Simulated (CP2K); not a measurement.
# SiH3Se (SMILES [SiH2][SeH]) at GFN1-xTB

Aim: the energy difference between two shapes of SiH3Se at GFN1-xTB, from 2 runs. 

Program for the calculation: CP2K 2026.2.

## Step 1: The molecule

The species is SiH3Se (5 atoms), meant as a doublet with charge 0. As SMILES, `[SiH2][SeH]`. The coordinates come from a PBE0-D4/def2-TZVP relaxation. This is one conformer, not always the lowest.

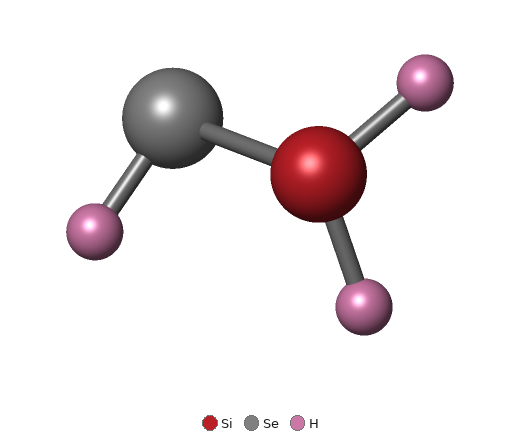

The structure, seen from a chosen angle (silicon red, selenium grey, hydrogen pink).

## Step 2: Energy and forces at GFN1-xTB

Input file qs.inp:

```
&GLOBAL
   PROJECT_NAME qs
   RUN_TYPE ENERGY_FORCE
   PRINT_LEVEL MEDIUM
&END GLOBAL

&FORCE_EVAL
   METHOD Quickstep
   &DFT
      CHARGE 0
      MULTIPLICITY 2
      UKS T
      &QS
         METHOD XTB
         EPS_DEFAULT 1.0E-10
         &XTB
            GFN_TYPE TBLITE
            &TBLITE
               METHOD GFN1
            &END TBLITE
            CHECK_ATOMIC_CHARGES F
         &END XTB
      &END QS
      &POISSON
         PERIODIC NONE
         POISSON_SOLVER ANALYTIC
      &END POISSON
      &SCF
         SCF_GUESS ATOMIC
         EPS_SCF 1.0E-07
         MAX_SCF 150
         ADDED_MOS 4
         &DIAGONALIZATION
            ALGORITHM STANDARD
         &END DIAGONALIZATION
         &MIXING
            METHOD DIRECT_P_MIXING
            ALPHA 0.4
         &END MIXING
         &SMEAR ON
            METHOD FERMI_DIRAC
            ELECTRONIC_TEMPERATURE [K] 300
         &END SMEAR
      &END SCF
      &PRINT
         &MOMENTS
            PERIODIC F
            REFERENCE COM
            MAX_MOMENT 1
         &END MOMENTS
         &MO ON
            ENERGIES T
            OCCUPATION_NUMBERS T
            NDIGITS 6
            &EACH
               QS_SCF 0
            &END EACH
            ADD_LAST NUMERIC
         &END MO
         &HIRSHFELD OFF
         &END HIRSHFELD
      &END PRINT
   &END DFT
   &SUBSYS
      &CELL
         ABC [angstrom] 18.1 19.7 17.7
         PERIODIC NONE
      &END CELL
      &COORD
         Si     9.374750     8.962250     9.134400
         Se    10.090450    10.936450     8.266700
         H      8.009550     9.097850     9.720200
         H      9.348050     8.022650     7.979800
         H      9.796450    11.677350     9.500600
      &END COORD
   &END SUBSYS
   &PRINT
      &FORCES ON
      &END FORCES
   &END PRINT
&END FORCE_EVAL
```

Launch:

```console
$ OMP_NUM_THREADS=1 cp2k.psmp qs.inp > qs.out
```

Output:

```text
CP2K| version string:                                       CP2K version 2026.2
[...]
 GLOBAL| Method name                                                        CP2K
[...]
 GLOBAL| Run type                                                   ENERGY_FORCE
[...]
                             - Atoms:                                          5
[...]
                             - Spherical basis functions:                     24
[...]
 Number of electrons:                                                          7
[...]
  *** SCF run converged in    13 steps ***
[...]
  Fermi energy:                                                -0.31530386013545
[...]
 TB_DIPOLE| Moment [Debye]          0.52276602       0.92727098       0.38150900
 TB_DIPOLE| Derivative [a.u.]       0.00000000       0.00000000       0.00000000
[...]
 ENERGY| Total FORCE_EVAL ( QS ) energy [hartree]             -6.773719010032645
 FORCES| Atomic forces [hartree/bohr]
 FORCES|   Atom     x               y               z               |f|
 FORCES|      1  5.03614456E-03  1.24338848E-02 -3.83128272E-03   1.39514505E-02
 FORCES|      2 -7.99416903E-03 -9.84566980E-03  1.24211010E-02   1.77518366E-02
 FORCES|      3  5.13240992E-03 -3.54320117E-03 -7.59830270E-03   9.83006155E-03
 FORCES|      4 -4.51267430E-03  6.00063944E-03  6.32279524E-03   9.81578538E-03
 FORCES|      5  2.33828886E-03 -5.04565325E-03 -7.31431080E-03   9.18832704E-03
 FORCES| Sum     3.55618313E-17  3.72965547E-17 -8.84708973E-17
 FORCES| Total atomic force                                       1.02385431E-16
[...]
```

Wall time 1.4 s (1 thread of Intel Xeon Platinum 8259CL at 2.50GHz (Skylake/Cascade Lake), shared host); peak memory 0.19 GiB.

## Step 3: The distorted shape, same level

Input file gas.inp:

```
&GLOBAL
   PROJECT gas
   RUN_TYPE ENERGY_FORCE
   PRINT_LEVEL MEDIUM
&END

&FORCE_EVAL
   METHOD QS
   &DFT
      CHARGE 0
      MULTIPLICITY 2
      UNRESTRICTED_KOHN_SHAM T
      &QS
         METHOD XTB
         EPS_DEFAULT 1.0E-10
         &XTB
            GFN_TYPE TBLITE
            &TBLITE
               METHOD GFN1
            &END
            CHECK_ATOMIC_CHARGES F
         &END
      &END
      &POISSON
         PERIODIC NONE
         POISSON_SOLVER ANALYTIC
      &END
      &SCF
         SCF_GUESS ATOMIC
         EPS_SCF 1.0E-07
         MAX_SCF 150
         ADDED_MOS 4
         &DIAGONALIZATION
            ALGORITHM STANDARD
         &END
         &MIXING
            METHOD DIRECT_P_MIXING
            ALPHA 0.4
         &END
         &SMEAR ON
            METHOD FERMI_DIRAC
            ELECTRONIC_TEMPERATURE [K] 300
         &END
      &END
      &PRINT
         &MOMENTS
            PERIODIC F
            REFERENCE COM
            MAX_MOMENT 1
         &END
         &MO ON
            ENERGIES T
            OCCUPATION_NUMBERS T
            NDIGITS 6
            &EACH
               QS_SCF 0
            &END
            ADD_LAST NUMERIC
         &END
         &HIRSHFELD OFF
         &END
      &END
   &END
   &SUBSYS
      &CELL
         ABC [angstrom] 18.1 19.7 17.7
         PERIODIC NONE
      &END
      &COORD
         Si     9.295774     8.970055     9.168524
         Se    10.091218    10.898529     8.305948
         H      8.008782     9.126277     9.716068
         H      9.307264     8.004985     7.983932
         H      9.717696    11.695015     9.521744
      &END
   &END
   &PRINT
      &FORCES ON
      &END
   &END
&END
```

Launch:

```console
$ OMP_NUM_THREADS=1 cp2k.psmp -i gas.inp > gas.out 2>&1
```

Output:

```text
CP2K| version string:                                       CP2K version 2026.2
[...]
 GLOBAL| Method name                                                        CP2K
[...]
 GLOBAL| Run type                                                   ENERGY_FORCE
[...]
                             - Atoms:                                          5
[...]
                             - Spherical basis functions:                     24
[...]
 Number of electrons:                                                          7
[...]
  *** SCF run converged in    13 steps ***
[...]
  Fermi energy:                                                -0.31318796631762
[...]
 TB_DIPOLE| Moment [Debye]          0.41769826       0.99182071       0.42827486
 TB_DIPOLE| Derivative [a.u.]       0.00000000       0.00000000       0.00000000
[...]
 ENERGY| Total FORCE_EVAL ( QS ) energy [hartree]             -6.770810741980093
 FORCES| Atomic forces [hartree/bohr]
 FORCES|   Atom     x               y               z               |f|
 FORCES|      1  3.16300067E-02 -1.29625057E-04 -1.95374906E-02   3.71777846E-02
 FORCES|      2 -1.03679797E-02 -3.14170853E-04  1.86166316E-02   2.13113275E-02
 FORCES|      3 -2.09905216E-02 -7.57580022E-04  2.16475371E-03   2.11154466E-02
 FORCES|      4 -5.52235840E-03  1.18599778E-02  1.37690445E-02   1.89932120E-02
 FORCES|      5  5.25085311E-03 -1.06586019E-02 -1.50129392E-02   1.91459028E-02
 FORCES| Sum    -3.12250226E-17 -1.73472348E-18 -1.73472348E-18
 FORCES| Total atomic force                                       3.13212478E-17
[...]
```

Run time: 1.5 s. Hardware: 1 thread of Intel Xeon Platinum 8259CL at 2.50GHz (Skylake/Cascade Lake), shared host; peak memory 0.19 GiB.

## Step 4: Outcome

Level: GFN1-xTB.

| quantity | value |
| --- | --- |
| first shape: total energy | -6.77372 Eh |
| first shape: dipole moment (from atomic charges alone) | 1.13 D |
| first shape: HOMO energy (highest over α and β) | -8.86 eV |
| first shape: LUMO energy (lowest over α and β) | -8.30 eV |
| first shape: largest force on an atom | 0.913 eV/Å |
| distorted shape: total energy | -6.77081 Eh |
| distorted shape: dipole moment (from atomic charges alone) | 1.16 D |
| distorted shape: HOMO energy (highest over α and β) | -8.80 eV |
| distorted shape: LUMO energy (lowest over α and β) | -8.24 eV |
| distorted shape: largest force on an atom | 1.912 eV/Å |
| energy change with the atoms displaced | 0.079 eV |

In words: With the atoms displaced the energy rises by 0.08 eV (1.8 kcal/mol). The first shape isn't relaxed at this level, so the change isn't measured from a minimum. The largest force (first shape) is 0.91 eV/Å: the shape isn't a stationary point for this species at this level. The dipole (first shape) comes from point charges on the atoms alone, without atomic dipoles, so it is partial. The dipole (distorted shape) comes from point charges on the atoms alone, without atomic dipoles, so it is partial.
